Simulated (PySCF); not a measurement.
## Electronic structure of C5H4O3 (SMILES O=C(O)c1ccco1) in real space

Input file:

```
{"job": {"kind": "nmr", "xc": "PBE0", "basis": "pcSseg-2"}, "charge": 0, "multiplicity": 1}
O      2.212249     1.026160    -1.001891
C      1.637732     0.031252    -0.639283
O      2.184225    -1.193181    -0.672908
C      0.278037     0.036192    -0.116601
C     -0.574539     1.078598     0.084540
C     -1.762968     0.518953     0.616058
C     -1.539266    -0.819594     0.695595
O     -0.309406    -1.127543     0.257053
H      3.073627    -1.078001    -1.034432
H     -0.356863     2.112298    -0.129206
H     -2.664051     1.036301     0.902644
H     -2.142872    -1.647338     1.030435
```

Launched as:

```sh
OMP_NUM_THREADS=1 python probes_run.py task.json out
```

Geometry: PBE0-D3(BJ)/def2-TZVP.

The calculation used PySCF 2.14.0, PBE0/pcSseg-2, SCF density, gas phase, non-relativistic.

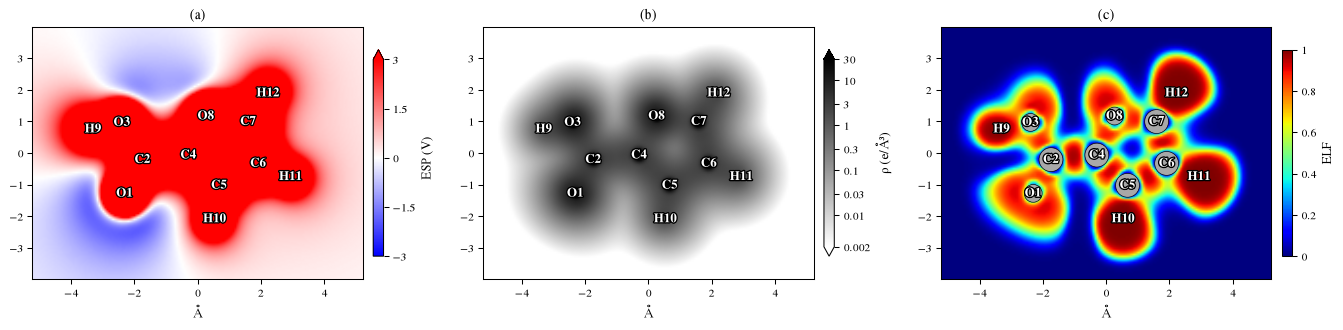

Figure 1. (a) electrostatic potential; (b) total electron density; (c) ELF on the molecular plane. Grey discs cover the atomic cores in the ELF map.

Q: Interpret the plot.

A: The plane passes through O, C and H nuclei. C–O (1.20 Å): ρ at the midpoint is about 3.4 e/Å³; the ELF peaks at about 0.85 between the atoms: a multiple bond. C–C (1.36 Å): the density is about 2.3 e/Å³ at the midpoint; the ELF peaks at about 0.95 between the atoms: localised, covalent bonding. O–H (0.97 Å): the density is about 3.8 e/Å³ at the midpoint; the ELF climbs to about 1 towards the hydrogen, as it does in any bond to H; a covalent bond by its length. C–O (1.34 Å): ρ is about 2.5 e/Å³ halfway; the ELF peaks at about 0.90 between the atoms (a polar covalent bond). C–C (1.42 Å): ρ at the midpoint is about 2 e/Å³; the ELF peaks at about 0.95 between the atoms; a covalent bond. The ELF also peaks beside O1, O3 and O8, away from the bonds: lone-pair regions. In this plane, outside the dense part of the molecule, the potential is most negative (−1.9 V) near O1.

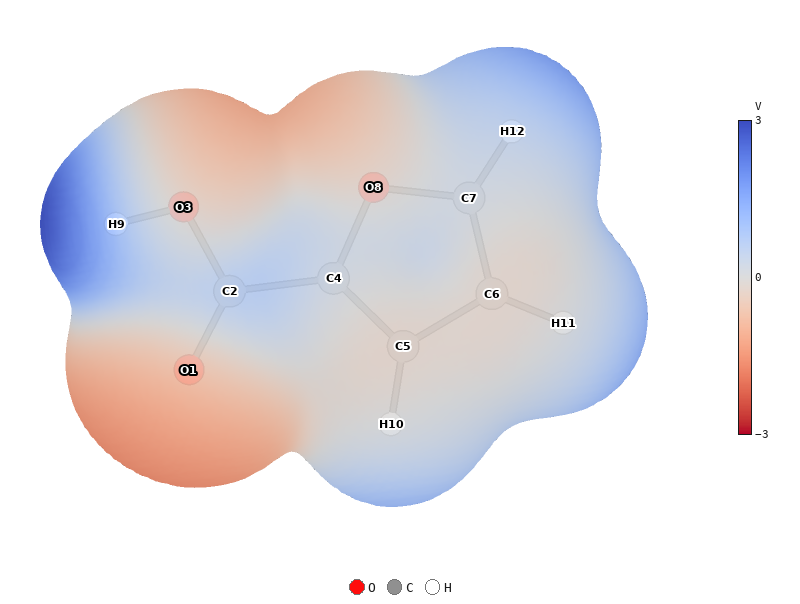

Figure 2. The electrostatic potential painted on the density surface at 0.002 e/bohr³, seen at a tilt; the colour scale runs from red (negative) to blue (positive).

Q: Where is the surface potential most negative and most positive?

A: The most negative region (about −1.6 V) lies over O1, the most positive (about +2.7 V) over H9. O1 is a likely acceptor of a hydrogen bond.

Q: What dipole moment does the calculation give?

A: Its dipole moment is 2.17 D.

Cost: the PBE0/pcSseg-2 NMR shielding run behind this (12 atoms in its input) took 38 s (wall time) on one thread of AMD EPYC 9R45, with a peak memory of 1.5 GiB. The host was shared, so the time is rough.
